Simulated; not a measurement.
# Molecular dynamics, with input and output: TiH3Cl2O2F (part 1 of 5)

System: TiH3Cl2O2F.
Method: RHF/def2-SVP.

It belongs to a series of runs on one base structure; here: dynamics from the highest image of the converged band. Figures and captions count atoms from 1; the log counts them from 0 in places.

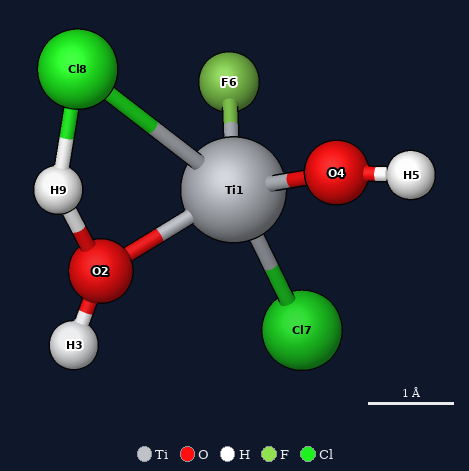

Figure 1. The starting structure (ball-and-stick view, seen at a tilt; atoms are numbered from 1 in the order of the input). Sticks mark near contacts.

Input
```yaml
crystal:
  periodic: [false, false, false]
  atoms:
    - { symbol: Ti, position_ang: [0.127018, 0.069475, 0.027249] }
    - { symbol: O, position_ang: [-0.155295, 0.205269, 1.912051] }
    - { symbol: H, position_ang: [-0.597395, -0.334026, 2.553712] }
    - { symbol: O, position_ang: [1.678743, -0.423079, -0.508664] }
    - { symbol: H, position_ang: [2.302526, -0.937737, -0.998792] }
    - { symbol: F, position_ang: [-0.68632, 1.102002, -1.084394] }
    - { symbol: Cl, position_ang: [-1.073772, -1.798967, -0.181668] }
    - { symbol: Cl, position_ang: [1.152388, 2.350996, 1.231592] }
    - { symbol: H, position_ang: [0.431407, 1.303368, 2.015814] }
basis:
  gaussian: { orbitals: def2-SVP }
hamiltonian:
  xc: hf
md:
  timestep: 0.5
  n_steps: 200
  ensemble: nve
  temperature: 100.0
  initial_velocities: maxwell_boltzmann
  seed: 11445
```

Run as:
```bash
dft run input.yaml --threads 2 --pin off --max-ram 3072MiB --backend cpu --events-out ev --progress --plain --runs-dir out
```

Log
```
Engine: dft, x86_64-unknown-linux-gnu
Functional definition: HF
  exchange = exact_x
  correlation = 0
1333 factors; integrals over basis functions are off by at most 2.8e-4 eV
mean field evaluation 1: about -54901.4926 eV, gradient 6.4e1 eV
mean field evaluation 2: about -54901.6119 eV, gradient 6.4e1 eV
mean field evaluation 4: about -54910.2205 eV, gradient 6.7e0 eV
mean field evaluation 8: about -54910.3591 eV, gradient 8.3e-1 eV
mean field -54910.36216789 eV, -2017.9185900898 hartree, gradient 8.4e-5 eV, S^2 0.000000; 0 other end points of the search recorded, 0 dependent functions left out
the calculation of the forces begins
reference -54910.36216789 eV, -2017.9185900898 hartree; 42, 42 occupied and 82, 82 virtual orbitals, 1333 factors
md step     0: t =     0.00 fs  T =   100.0 K  F+E_penalty+E_count = -54910.36216789 eV  E_kin = 0.090482 eV  conserved = -54910.27168589 eV  (43 SCF iters)
these checks for a lower state are left out or cut short: starts, cluster_reference, orbital_swaps, neighbouring_geometries, increment
1333 factors; integrals over basis functions are off by at most 2.9e-4 eV
mean field evaluation 16: about -54910.1508 eV, gradient 4.1e-3 eV
mean field -54910.36045961 eV, -2017.9185273117 hartree, gradient 1.4e-5 eV, S^2 0.000000; 0 other end points of the search recorded, 0 dependent functions left out
the calculation of the forces begins
reference -54910.36045961 eV, -2017.9185273117 hartree; 42, 42 occupied and 82, 82 virtual orbitals, 1333 factors
md step     1: t =     0.50 fs  T =    98.2 K  F+E_penalty+E_count = -54910.36045961 eV  E_kin = 0.088815 eV  conserved = -54910.27164446 eV  (44 SCF iters)
[... from here on the SCF iterations and repeated set-up lines of each step are left out, up to the last step ...]
md step     2: t =     1.00 fs  T =    94.1 K  F+E_penalty+E_count = -54910.35663333 eV  E_kin = 0.085102 eV  conserved = -54910.27153170 eV  (44 SCF iters)
md step     3: t =     1.50 fs  T =    89.6 K  F+E_penalty+E_count = -54910.35246145 eV  E_kin = 0.081048 eV  conserved = -54910.27141362 eV  (43 SCF iters)
md step     4: t =     2.00 fs  T =    86.7 K  F+E_penalty+E_count = -54910.34980222 eV  E_kin = 0.078451 eV  conserved = -54910.27135168 eV  (43 SCF iters)
md step     5: t =     2.50 fs  T =    86.5 K  F+E_penalty+E_count = -54910.34963335 eV  E_kin = 0.078258 eV  conserved = -54910.27137527 eV  (44 SCF iters)
md step     6: t =     3.00 fs  T =    88.5 K  F+E_penalty+E_count = -54910.35158629 eV  E_kin = 0.080116 eV  conserved = -54910.27147049 eV  (44 SCF iters)
md step     7: t =     3.50 fs  T =    91.3 K  F+E_penalty+E_count = -54910.35416581 eV  E_kin = 0.082580 eV  conserved = -54910.27158592 eV  (44 SCF iters)
md step     8: t =     4.00 fs  T =    92.7 K  F+E_penalty+E_count = -54910.35556444 eV  E_kin = 0.083911 eV  conserved = -54910.27165357 eV  (44 SCF iters)
md step     9: t =     4.50 fs  T =    91.8 K  F+E_penalty+E_count = -54910.35472176 eV  E_kin = 0.083098 eV  conserved = -54910.27162409 eV  (43 SCF iters)
md step    10: t =     5.00 fs  T =    89.0 K  F+E_penalty+E_count = -54910.35207525 eV  E_kin = 0.080573 eV  conserved = -54910.27150183 eV  (44 SCF iters)
md step    11: t =     5.50 fs  T =    86.3 K  F+E_penalty+E_count = -54910.34947877 eV  E_kin = 0.078126 eV  conserved = -54910.27135262 eV  (44 SCF iters)
md step    12: t =     6.00 fs  T =    86.1 K  F+E_penalty+E_count = -54910.34919262 eV  E_kin = 0.077926 eV  conserved = -54910.27126634 eV  (44 SCF iters)
md step    13: t =     6.50 fs  T =    89.8 K  F+E_penalty+E_count = -54910.35253223 eV  E_kin = 0.081241 eV  conserved = -54910.27129118 eV  (44 SCF iters)
md step    14: t =     7.00 fs  T =    97.0 K  F+E_penalty+E_count = -54910.35914935 eV  E_kin = 0.087754 eV  conserved = -54910.27139513 eV  (44 SCF iters)
md step    15: t =     7.50 fs  T =   106.1 K  F+E_penalty+E_count = -54910.36750727 eV  E_kin = 0.096015 eV  conserved = -54910.27149252 eV  (44 SCF iters)
md step    16: t =     8.00 fs  T =   115.7 K  F+E_penalty+E_count = -54910.37617059 eV  E_kin = 0.104662 eV  conserved = -54910.27150882 eV  (44 SCF iters)
md step    17: t =     8.50 fs  T =   125.5 K  F+E_penalty+E_count = -54910.38494534 eV  E_kin = 0.113516 eV  conserved = -54910.27142948 eV  (44 SCF iters)
md step    18: t =     9.00 fs  T =   136.9 K  F+E_penalty+E_count = -54910.39512783 eV  E_kin = 0.123825 eV  conserved = -54910.27130238 eV  (43 SCF iters)
md step    19: t =     9.50 fs  T =   152.1 K  F+E_penalty+E_count = -54910.40879777 eV  E_kin = 0.137590 eV  conserved = -54910.27120778 eV  (70 SCF iters)
md step    20: t =    10.00 fs  T =   172.8 K  F+E_penalty+E_count = -54910.42759987 eV  E_kin = 0.156377 eV  conserved = -54910.27122267 eV  (43 SCF iters)
md step    21: t =    10.50 fs  T =   199.1 K  F+E_penalty+E_count = -54910.45157502 eV  E_kin = 0.180181 eV  conserved = -54910.27139361 eV  (43 SCF iters)
md step    22: t =    11.00 fs  T =   228.5 K  F+E_penalty+E_count = -54910.47848649 eV  E_kin = 0.206769 eV  conserved = -54910.27171750 eV  (43 SCF iters)
md step    23: t =    11.50 fs  T =   256.2 K  F+E_penalty+E_count = -54910.50395409 eV  E_kin = 0.231831 eV  conserved = -54910.27212325 eV  (43 SCF iters)
md step    24: t =    12.00 fs  T =   276.5 K  F+E_penalty+E_count = -54910.52263287 eV  E_kin = 0.250170 eV  conserved = -54910.27246331 eV  (43 SCF iters)
md step    25: t =    12.50 fs  T =   285.1 K  F+E_penalty+E_count = -54910.53048190 eV  E_kin = 0.257939 eV  conserved = -54910.27254284 eV  (43 SCF iters)
md step    26: t =    13.00 fs  T =   282.2 K  F+E_penalty+E_count = -54910.52756116 eV  E_kin = 0.255332 eV  conserved = -54910.27222925 eV  (43 SCF iters)
md step    27: t =    13.50 fs  T =   274.1 K  F+E_penalty+E_count = -54910.51966236 eV  E_kin = 0.248035 eV  conserved = -54910.27162784 eV  (42 SCF iters)
md step    28: t =    14.00 fs  T =   271.0 K  F+E_penalty+E_count = -54910.51636793 eV  E_kin = 0.245223 eV  conserved = -54910.27114511 eV  (43 SCF iters)
md step    29: t =    14.50 fs  T =   280.4 K  F+E_penalty+E_count = -54910.52497491 eV  E_kin = 0.253751 eV  conserved = -54910.27122344 eV  (44 SCF iters)
md step    30: t =    15.00 fs  T =   301.0 K  F+E_penalty+E_count = -54910.54426746 eV  E_kin = 0.272371 eV  conserved = -54910.27189667 eV  (43 SCF iters)
md step    31: t =    15.50 fs  T =   322.2 K  F+E_penalty+E_count = -54910.56426751 eV  E_kin = 0.291524 eV  conserved = -54910.27274387 eV  (44 SCF iters)
md step    32: t =    16.00 fs  T =   331.1 K  F+E_penalty+E_count = -54910.57277641 eV  E_kin = 0.299625 eV  conserved = -54910.27315177 eV  (42 SCF iters)
md step    33: t =    16.50 fs  T =   321.1 K  F+E_penalty+E_count = -54910.56351315 eV  E_kin = 0.290553 eV  conserved = -54910.27296061 eV  (43 SCF iters)
md step    34: t =    17.00 fs  T =   294.9 K  F+E_penalty+E_count = -54910.53915888 eV  E_kin = 0.266825 eV  conserved = -54910.27233371 eV  (44 SCF iters)
md step    35: t =    17.50 fs  T =   262.6 K  F+E_penalty+E_count = -54910.50919790 eV  E_kin = 0.237617 eV  conserved = -54910.27158044 eV  (44 SCF iters)
md step    36: t =    18.00 fs  T =   236.9 K  F+E_penalty+E_count = -54910.48527908 eV  E_kin = 0.214308 eV  conserved = -54910.27097104 eV  (44 SCF iters)
md step    37: t =    18.50 fs  T =   228.0 K  F+E_penalty+E_count = -54910.47696313 eV  E_kin = 0.206297 eV  conserved = -54910.27066568 eV  (44 SCF iters)
md step    38: t =    19.00 fs  T =   241.3 K  F+E_penalty+E_count = -54910.48908467 eV  E_kin = 0.218364 eV  conserved = -54910.27072059 eV  (44 SCF iters)
md step    39: t =    19.50 fs  T =   275.9 K  F+E_penalty+E_count = -54910.52078544 eV  E_kin = 0.249673 eV  conserved = -54910.27111285 eV  (43 SCF iters)
md step    40: t =    20.00 fs  T =   325.1 K  F+E_penalty+E_count = -54910.56589919 eV  E_kin = 0.294143 eV  conserved = -54910.27175571 eV  (44 SCF iters)
md step    41: t =    20.50 fs  T =   377.9 K  F+E_penalty+E_count = -54910.61445862 eV  E_kin = 0.341967 eV  conserved = -54910.27249197 eV  (43 SCF iters)
md step    42: t =    21.00 fs  T =   422.5 K  F+E_penalty+E_count = -54910.65537034 eV  E_kin = 0.382297 eV  conserved = -54910.27307362 eV  (43 SCF iters)
md step    43: t =    21.50 fs  T =   450.1 K  F+E_penalty+E_count = -54910.68041831 eV  E_kin = 0.407233 eV  conserved = -54910.27318533 eV  (44 SCF iters)
md step    44: t =    22.00 fs  T =   460.1 K  F+E_penalty+E_count = -54910.68896061 eV  E_kin = 0.416333 eV  conserved = -54910.27262799 eV  (44 SCF iters)
md step    45: t =    22.50 fs  T =   462.8 K  F+E_penalty+E_count = -54910.69038088 eV  E_kin = 0.418729 eV  conserved = -54910.27165223 eV  (44 SCF iters)
md step    46: t =    23.00 fs  T =   473.8 K  F+E_penalty+E_count = -54910.69971938 eV  E_kin = 0.428701 eV  conserved = -54910.27101883 eV  (44 SCF iters)
md step    47: t =    23.50 fs  T =   502.9 K  F+E_penalty+E_count = -54910.72637452 eV  E_kin = 0.455026 eV  conserved = -54910.27134838 eV  (44 SCF iters)
md step    48: t =    24.00 fs  T =   544.8 K  F+E_penalty+E_count = -54910.76532775 eV  E_kin = 0.492943 eV  conserved = -54910.27238503 eV  (44 SCF iters)
md step    49: t =    24.50 fs  T =   583.0 K  F+E_penalty+E_count = -54910.80081214 eV  E_kin = 0.527540 eV  conserved = -54910.27327261 eV  (44 SCF iters)
md step    50: t =    25.00 fs  T =   602.6 K  F+E_penalty+E_count = -54910.81866109 eV  E_kin = 0.545209 eV  conserved = -54910.27345215 eV  (44 SCF iters)
md step    51: t =    25.50 fs  T =   598.9 K  F+E_penalty+E_count = -54910.81492978 eV  E_kin = 0.541932 eV  conserved = -54910.27299760 eV  (44 SCF iters)
md step    52: t =    26.00 fs  T =   578.2 K  F+E_penalty+E_count = -54910.79546483 eV  E_kin = 0.523172 eV  conserved = -54910.27229298 eV  (70 SCF iters)
md step    53: t =    26.50 fs  T =   551.3 K  F+E_penalty+E_count = -54910.77047389 eV  E_kin = 0.498808 eV  conserved = -54910.27166573 eV  (44 SCF iters)
md step    54: t =    27.00 fs  T =   528.5 K  F+E_penalty+E_count = -54910.74948649 eV  E_kin = 0.478226 eV  conserved = -54910.27126003 eV  (44 SCF iters)
md step    55: t =    27.50 fs  T =   517.0 K  F+E_penalty+E_count = -54910.73888107 eV  E_kin = 0.467799 eV  conserved = -54910.27108176 eV  (45 SCF iters)
md step    56: t =    28.00 fs  T =   520.0 K  F+E_penalty+E_count = -54910.74151213 eV  E_kin = 0.470466 eV  conserved = -54910.27104597 eV  (44 SCF iters)
md step    57: t =    28.50 fs  T =   537.4 K  F+E_penalty+E_count = -54910.75742725 eV  E_kin = 0.486220 eV  conserved = -54910.27120709 eV  (44 SCF iters)
md step    58: t =    29.00 fs  T =   566.4 K  F+E_penalty+E_count = -54910.78401221 eV  E_kin = 0.512468 eV  conserved = -54910.27154455 eV  (44 SCF iters)
md step    59: t =    29.50 fs  T =   601.2 K  F+E_penalty+E_count = -54910.81601110 eV  E_kin = 0.543940 eV  conserved = -54910.27207134 eV  (44 SCF iters)
md step    60: t =    30.00 fs  T =   633.2 K  F+E_penalty+E_count = -54910.84559748 eV  E_kin = 0.572927 eV  conserved = -54910.27267049 eV  (43 SCF iters)
md step    61: t =    30.50 fs  T =   653.7 K  F+E_penalty+E_count = -54910.86449593 eV  E_kin = 0.591499 eV  conserved = -54910.27299682 eV  (42 SCF iters)
md step    62: t =    31.00 fs  T =   659.4 K  F+E_penalty+E_count = -54910.86923895 eV  E_kin = 0.596615 eV  conserved = -54910.27262378 eV  (44 SCF iters)
md step    63: t =    31.50 fs  T =   658.1 K  F+E_penalty+E_count = -54910.86698689 eV  E_kin = 0.595446 eV  conserved = -54910.27154101 eV  (44 SCF iters)
md step    64: t =    32.00 fs  T =   667.8 K  F+E_penalty+E_count = -54910.87474722 eV  E_kin = 0.604206 eV  conserved = -54910.27054121 eV  (44 SCF iters)
md step    65: t =    32.50 fs  T =   703.7 K  F+E_penalty+E_count = -54910.90738066 eV  E_kin = 0.636736 eV  conserved = -54910.27064419 eV  (44 SCF iters)
md step    66: t =    33.00 fs  T =   764.0 K  F+E_penalty+E_count = -54910.96319219 eV  E_kin = 0.691286 eV  conserved = -54910.27190597 eV  (44 SCF iters)
md step    67: t =    33.50 fs  T =   828.9 K  F+E_penalty+E_count = -54911.02334691 eV  E_kin = 0.749994 eV  conserved = -54910.27335242 eV  (44 SCF iters)
md step    68: t =    34.00 fs  T =   875.5 K  F+E_penalty+E_count = -54911.06617910 eV  E_kin = 0.792199 eV  conserved = -54910.27397996 eV  (45 SCF iters)
md step    69: t =    34.50 fs  T =   892.6 K  F+E_penalty+E_count = -54911.08132246 eV  E_kin = 0.807621 eV  conserved = -54910.27370100 eV  (44 SCF iters)
md step    70: t =    35.00 fs  T =   883.4 K  F+E_penalty+E_count = -54911.07220518 eV  E_kin = 0.799284 eV  conserved = -54910.27292089 eV  (44 SCF iters)
md step    71: t =    35.50 fs  T =   860.3 K  F+E_penalty+E_count = -54911.05049129 eV  E_kin = 0.778415 eV  conserved = -54910.27207638 eV  (45 SCF iters)
md step    72: t =    36.00 fs  T =   837.7 K  F+E_penalty+E_count = -54911.02936654 eV  E_kin = 0.757933 eV  conserved = -54910.27143320 eV  (45 SCF iters)
md step    73: t =    36.50 fs  T =   826.7 K  F+E_penalty+E_count = -54911.01909758 eV  E_kin = 0.747974 eV  conserved = -54910.27112318 eV  (45 SCF iters)
md step    74: t =    37.00 fs  T =   832.7 K  F+E_penalty+E_count = -54911.02466233 eV  E_kin = 0.753434 eV  conserved = -54910.27122854 eV  (45 SCF iters)
md step    75: t =    37.50 fs  T =   853.9 K  F+E_penalty+E_count = -54911.04437338 eV  E_kin = 0.772581 eV  conserved = -54910.27179237 eV  (45 SCF iters)
md step    76: t =    38.00 fs  T =   880.5 K  F+E_penalty+E_count = -54911.06942908 eV  E_kin = 0.796710 eV  conserved = -54910.27271926 eV  (45 SCF iters)
md step    77: t =    38.50 fs  T =   897.7 K  F+E_penalty+E_count = -54911.08585428 eV  E_kin = 0.812224 eV  conserved = -54910.27362990 eV  (46 SCF iters)
md step    78: t =    39.00 fs  T =   891.8 K  F+E_penalty+E_count = -54911.08076249 eV  E_kin = 0.806901 eV  conserved = -54910.27386109 eV  (45 SCF iters)
md step    79: t =    39.50 fs  T =   861.5 K  F+E_penalty+E_count = -54911.05238831 eV  E_kin = 0.779512 eV  conserved = -54910.27287598 eV  (46 SCF iters)
md step    80: t =    40.00 fs  T =   824.7 K  F+E_penalty+E_count = -54911.01724087 eV  E_kin = 0.746196 eV  conserved = -54910.27104452 eV  (46 SCF iters)
md step    81: t =    40.50 fs  T =   810.8 K  F+E_penalty+E_count = -54911.00344249 eV  E_kin = 0.733614 eV  conserved = -54910.26982861 eV  (46 SCF iters)
md step    82: t =    41.00 fs  T =   838.5 K  F+E_penalty+E_count = -54911.02910221 eV  E_kin = 0.758728 eV  conserved = -54910.27037378 eV  (46 SCF iters)
md step    83: t =    41.50 fs  T =   899.2 K  F+E_penalty+E_count = -54911.08578984 eV  E_kin = 0.813616 eV  conserved = -54910.27217362 eV  (46 SCF iters)
md step    84: t =    42.00 fs  T =   964.3 K  F+E_penalty+E_count = -54911.14615531 eV  E_kin = 0.872490 eV  conserved = -54910.27366494 eV  (71 SCF iters)
md step    85: t =    42.50 fs  T =  1008.2 K  F+E_penalty+E_count = -54911.18627509 eV  E_kin = 0.912259 eV  conserved = -54910.27401569 eV  (44 SCF iters)
md step    86: t =    43.00 fs  T =  1022.8 K  F+E_penalty+E_count = -54911.19890713 eV  E_kin = 0.925466 eV  conserved = -54910.27344074 eV  (44 SCF iters)
md step    87: t =    43.50 fs  T =  1015.6 K  F+E_penalty+E_count = -54911.19147946 eV  E_kin = 0.918954 eV  conserved = -54910.27252515 eV  (44 SCF iters)
md step    88: t =    44.00 fs  T =  1001.2 K  F+E_penalty+E_count = -54911.17759462 eV  E_kin = 0.905884 eV  conserved = -54910.27171098 eV  (45 SCF iters)
md step    89: t =    44.50 fs  T =   993.2 K  F+E_penalty+E_count = -54911.16993024 eV  E_kin = 0.898673 eV  conserved = -54910.27125729 eV  (46 SCF iters)
md step    90: t =    45.00 fs  T =  1000.0 K  F+E_penalty+E_count = -54911.17607918 eV  E_kin = 0.904861 eV  conserved = -54910.27121777 eV  (46 SCF iters)
md step    91: t =    45.50 fs  T =  1022.2 K  F+E_penalty+E_count = -54911.19662973 eV  E_kin = 0.924943 eV  conserved = -54910.27168679 eV  (46 SCF iters)
md step    92: t =    46.00 fs  T =  1051.6 K  F+E_penalty+E_count = -54911.22413169 eV  E_kin = 0.951520 eV  conserved = -54910.27261165 eV  (45 SCF iters)
md step    93: t =    46.50 fs  T =  1072.8 K  F+E_penalty+E_count = -54911.24435446 eV  E_kin = 0.970671 eV  conserved = -54910.27368355 eV  (44 SCF iters)
md step    94: t =    47.00 fs  T =  1069.0 K  F+E_penalty+E_count = -54911.24156327 eV  E_kin = 0.967289 eV  conserved = -54910.27427408 eV  (44 SCF iters)
md step    95: t =    47.50 fs  T =  1032.9 K  F+E_penalty+E_count = -54911.20831512 eV  E_kin = 0.934616 eV  conserved = -54910.27369953 eV  (44 SCF iters)
md step    96: t =    48.00 fs  T =   976.1 K  F+E_penalty+E_count = -54911.15511936 eV  E_kin = 0.883161 eV  conserved = -54910.27195812 eV  (44 SCF iters)
md step    97: t =    48.50 fs  T =   927.1 K  F+E_penalty+E_count = -54911.10915694 eV  E_kin = 0.838878 eV  conserved = -54910.27027870 eV  (45 SCF iters)
md step    98: t =    49.00 fs  T =   912.3 K  F+E_penalty+E_count = -54911.09560643 eV  E_kin = 0.825427 eV  conserved = -54910.27017939 eV  (45 SCF iters)
md step    99: t =    49.50 fs  T =   933.2 K  F+E_penalty+E_count = -54911.11600048 eV  E_kin = 0.844340 eV  conserved = -54910.27166001 eV  (43 SCF iters)
md step   100: t =    50.00 fs  T =   967.0 K  F+E_penalty+E_count = -54911.14820279 eV  E_kin = 0.874951 eV  conserved = -54910.27325184 eV  (44 SCF iters)
md step   101: t =    50.50 fs  T =   987.5 K  F+E_penalty+E_count = -54911.16734220 eV  E_kin = 0.893527 eV  conserved = -54910.27381518 eV  (44 SCF iters)
md step   102: t =    51.00 fs  T =   983.5 K  F+E_penalty+E_count = -54911.16324680 eV  E_kin = 0.889888 eV  conserved = -54910.27335892 eV  (44 SCF iters)
md step   103: t =    51.50 fs  T =   960.6 K  F+E_penalty+E_count = -54911.14160951 eV  E_kin = 0.869153 eV  conserved = -54910.27245609 eV  (44 SCF iters)
md step   104: t =    52.00 fs  T =   933.1 K  F+E_penalty+E_count = -54911.11591284 eV  E_kin = 0.844318 eV  conserved = -54910.27159468 eV  (44 SCF iters)
md step   105: t =    52.50 fs  T =   915.8 K  F+E_penalty+E_count = -54911.09968171 eV  E_kin = 0.828654 eV  conserved = -54910.27102799 eV  (44 SCF iters)
md step   106: t =    53.00 fs  T =   918.5 K  F+E_penalty+E_count = -54911.10200417 eV  E_kin = 0.831121 eV  conserved = -54910.27088303 eV  (43 SCF iters)
md step   107: t =    53.50 fs  T =   943.8 K  F+E_penalty+E_count = -54911.12518353 eV  E_kin = 0.853935 eV  conserved = -54910.27124807 eV  (43 SCF iters)
md step   108: t =    54.00 fs  T =   985.1 K  F+E_penalty+E_count = -54911.16343485 eV  E_kin = 0.891345 eV  conserved = -54910.27208996 eV  (42 SCF iters)
md step   109: t =    54.50 fs  T =  1028.1 K  F+E_penalty+E_count = -54911.20342156 eV  E_kin = 0.930232 eV  conserved = -54910.27318959 eV  (42 SCF iters)
md step   110: t =    55.00 fs  T =  1054.4 K  F+E_penalty+E_count = -54911.22807791 eV  E_kin = 0.954040 eV  conserved = -54910.27403808 eV  (43 SCF iters)
md step   111: t =    55.50 fs  T =  1050.4 K  F+E_penalty+E_count = -54911.22450575 eV  E_kin = 0.950462 eV  conserved = -54910.27404388 eV  (43 SCF iters)
md step   112: t =    56.00 fs  T =  1016.6 K  F+E_penalty+E_count = -54911.19283528 eV  E_kin = 0.919798 eV  conserved = -54910.27303749 eV  (43 SCF iters)
md step   113: t =    56.50 fs  T =   969.0 K  F+E_penalty+E_count = -54911.14840260 eV  E_kin = 0.876742 eV  conserved = -54910.27166093 eV  (43 SCF iters)
md step   114: t =    57.00 fs  T =   928.6 K  F+E_penalty+E_count = -54911.11137255 eV  E_kin = 0.840260 eV  conserved = -54910.27111295 eV  (43 SCF iters)
```

Time and hardware: the run behind this (9 atoms in its input) needed 13 min on 2 threads of Intel Xeon Platinum 8259CL (Skylake/Cascade Lake), with a peak memory of 0.35 GiB. The host was shared with other jobs. The program was a development build.
